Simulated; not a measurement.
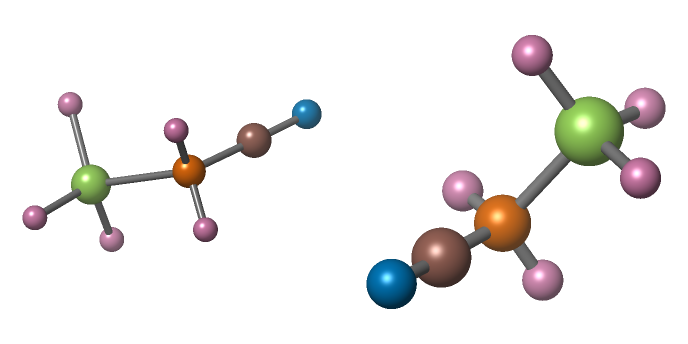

The same structure drawn twice, from different directions. Colours: carbon orange, boron brown, fluorine blue, silicon green, hydrogen pink.

Charge +1, singlet. Computed geometry: PBE0-D4/def2-TZVP optimisation. No frequency run is at hand to confirm it as a minimum.

Q: Give the formula.

A: CH5BFSi(+), 9 atoms: 1 carbon, 5 hydrogen, 1 boron, 1 fluorine and 1 silicon.

Q: How many bonds of each kind are drawn?

A: 3 Si–H, 2 C–H, 1 C–B, 1 B–F, 1 C–Si. Sticks follow a distance rule.

Run time: the PBE0-D4/def2-TZVP run behind this (9 atoms in its input) took 21 s (wall time) on 2 threads of Arm Neoverse V2. The host was shared, and the program was a development build.
